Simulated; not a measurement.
CH₁₀N₂OSi₂: several calculations on one system

## 1. Relaxation

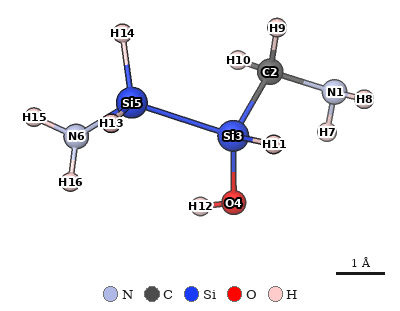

Starting structure of CH10N2OSi2. Style: ball-and-stick. Shown at a tilt.

The run was meant to prepare an end point of a later path (inversion) calculation, from a guessed geometry; whether the relaxed structure still is that end point isn't judged here.

Level of theory: RKS B3LYP-D4/def2-SVP.

Input file:
```yaml
crystal:
  periodic: [false, false, false]
  atoms:
    - { symbol: "N", position_ang: [2.4958, -1.0721, -1.2726] }
    - { symbol: C, position_ang: [1.5817, 0.0475, -0.779] }
    - { symbol: Si, position_ang: [0.329, -0.5749, 0.4889] }
    - { symbol: O, position_ang: [-0.422, -1.8884, -0.0644] }
    - { symbol: Si, position_ang: [-1.1255, 1.1703, 0.9516] }
    - { symbol: "N", position_ang: [-2.5773, 1.0141, 0.0796] }
    - { symbol: H, position_ang: [1.8981, -1.786, -1.6468] }
    - { symbol: H, position_ang: [3.0226, -1.4185, -0.5242] }
    - { symbol: H, position_ang: [2.2182, 0.8534, -0.3059] }
    - { symbol: H, position_ang: [1.0497, 0.4883, -1.6024] }
    - { symbol: H, position_ang: [1.0828, -0.9882, 1.7509] }
    - { symbol: H, position_ang: [-1.1295, -1.7001, -0.7399] }
    - { symbol: H, position_ang: [-1.6004, 1.1995, 2.3709] }
    - { symbol: H, position_ang: [-0.5844, 2.5057, 0.624] }
    - { symbol: H, position_ang: [-3.1312, 1.832, 0.1896] }
    - { symbol: H, position_ang: [-3.1304, 0.2948, 0.524] }
basis:
  gaussian: { orbitals: def2-SVP }
hamiltonian:
  xc: b3lyp
  dispersion: d4
relax:
  f_tol: 0.015
  max_steps: 40
```

Run as
```bash
dft run input.yaml --threads 2 --pin off --max-ram 3072MiB --backend cpu --events-out ev --progress --plain --runs-dir out
```

Q: Where does the relaxation end?

A: The energy falls by 67.1 kJ/mol in 18 accepted moves (20 points after the start). Largest force component: 2.7 eV/Å at the start, 0.0082 eV/Å at the end. The line search rejected the trial steps at points 9, 13 of the run, counted from 0. The atom that moves furthest after the best rigid fit is H13 (0.89 Å). By element the largest moves are H 0.89 Å, O 0.85 Å, N 0.65 Å, C 0.40 Å, Si 0.22 Å. Among the contacts that change: Si3–O4 1.611 → 1.684 Å, Si5–N6 1.701 → 1.772 Å, N1–C2 1.527 → 1.472 Å, Si3–Si5 2.318 → 2.362 Å. Among the angles between lasting bonds that change: O4–Si3–Si5 112.9° → 99.5°, N6–Si5–H13 102.5° → 115.2°, Si3–Si5–N6 111.4° → 99.4°. Among other motions, groups turn about Si3–O4 by about 50°, Si3–Si5 by about 50°. Cost: 3.2 min on 2 threads of Intel(R) Xeon(R) Platinum 8259CL CPU @ 2.50GHz (Skylake/Cascade Lake), with other jobs on the host, peak memory 0.43 GiB.

The structure at the end:

```xyz
16

N     2.5495   -1.1557   -1.2046
C     1.9363    0.0320   -0.5869
Si    0.3530   -0.3926    0.3669
O    -0.6066   -1.3177   -0.6626
Si   -1.1734    1.3385    0.8696
N    -2.6892    0.5119    0.4721
H     1.8506   -1.6432   -1.7686
H     2.8345   -1.8209   -0.4837
H     2.6745    0.5281    0.0678
H     1.7034    0.7649   -1.3799
H     0.7406   -1.2022    1.5690
H    -1.5161   -0.9682   -0.6883
H    -1.1118    1.9344    2.2448
H    -1.0716    2.4663   -0.1059
H    -3.4817    1.0895    0.1963
H    -3.0147   -0.1875    1.1382
```

After the run, drawn alike:

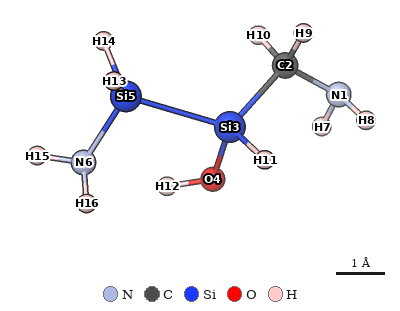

## 2. Relaxation

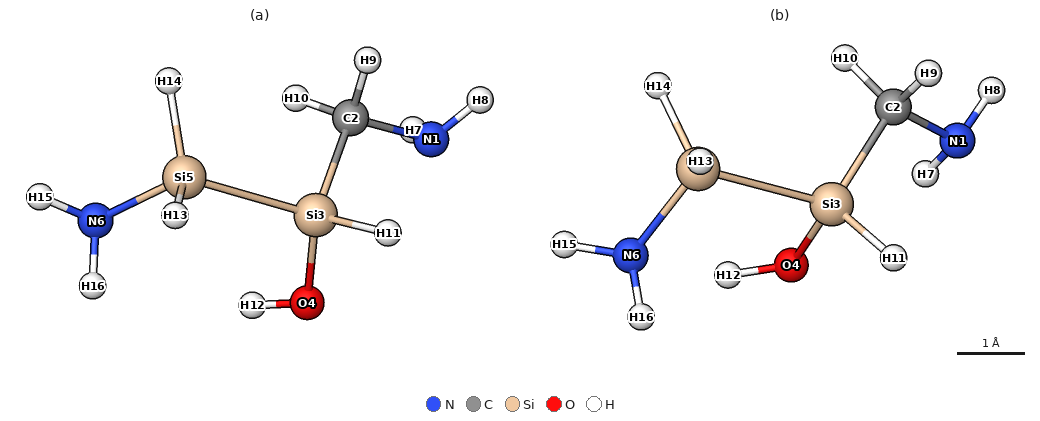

The structure of CH10N2OSi2 before (left) and after (right) a relaxation, at one scale.

The picture is a ball-and-stick view, seen at a tilt.

The run was meant to prepare an end point of a later path (inversion) calculation, from a guessed geometry; whether the relaxed structure still is that end point isn't judged here.

These are results of RKS B3LYP-D4/def2-SVP, not measurements. Set-up: no spin polarisation; force threshold 0.015 eV/Å; at most 40 steps.

Question: What changed between the two?

Answer: The largest move after the best rigid fit is that of O4, 0.90 Å. By element the largest moves are O 0.90 Å, H 0.88 Å, N 0.59 Å, C 0.45 Å, Si 0.19 Å. Among the contacts that change: Si5–N6 1.701 → 1.772 Å, Si3–O4 1.611 → 1.683 Å, N1–C2 1.527 → 1.462 Å, Si3–Si5 2.318 → 2.361 Å. Among the angles between lasting bonds that change: O4–Si3–Si5 112.9° → 99.4°, N6–Si5–H13 102.5° → 115.1°, Si3–Si5–N6 111.4° → 99.2°. Among other motions, groups turn about N1–C2 by about 65°, Si3–O4 by about 50°, Si3–Si5 by about 50°. The energy falls by 18.9 kcal/mol in 21 geometry steps. Largest force component: 2.9 eV/Å at the start, 0.014 eV/Å at the end. Cost: 3.4 min on 2 threads of Intel(R) Xeon(R) Platinum 8259CL CPU @ 2.50GHz (Skylake/Cascade Lake) (shared host), peak memory 0.43 GiB.

## 3. Path

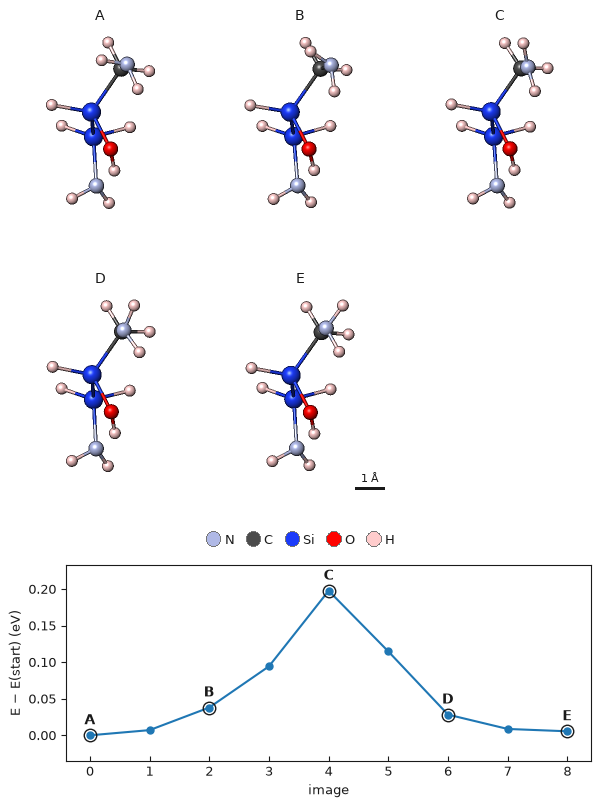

A search for the minimum-energy path of CH10N2OSi2 by the nudged elastic band. Images are numbered from 0 (start) to 8 (end). Frames A to E are images 0, 2, 4, 6, 8. A ball-and-stick model, seen from a free direction.

These are results of RKS B3LYP-D4/def2-SVP, not measurements. Run with 7 movable images; climbing image; force threshold 0.05 eV/Å; iteration limit 18; starting path by image-dependent pair potential.

Q: Describe the mechanism and the energy profile.

A: The energy climbs by 0.198 eV to image 4 and then falls by 0.192 eV, so the end point sits at +0.005 eV. The motion is an umbrella inversion at an N atom. No bond forms or breaks between the ends. Among the angles between lasting bonds that change up to the highest image: H–N–H 105.6° → 118.5°, C–N–H 110.2° → 121.6°. The band converged in 9 iterations. The largest component of the band force went from 1.2 to 0.047 eV/Å. The climbing image converged on the top of the path. Its vibrational analysis gives one imaginary mode (622i cm⁻¹), as a transition state must have.

The run took 8.9 min on 2 threads of Intel(R) Xeon(R) Platinum 8259CL CPU @ 2.50GHz (Skylake/Cascade Lake), with other jobs on the host, peak memory 0.44 GiB.
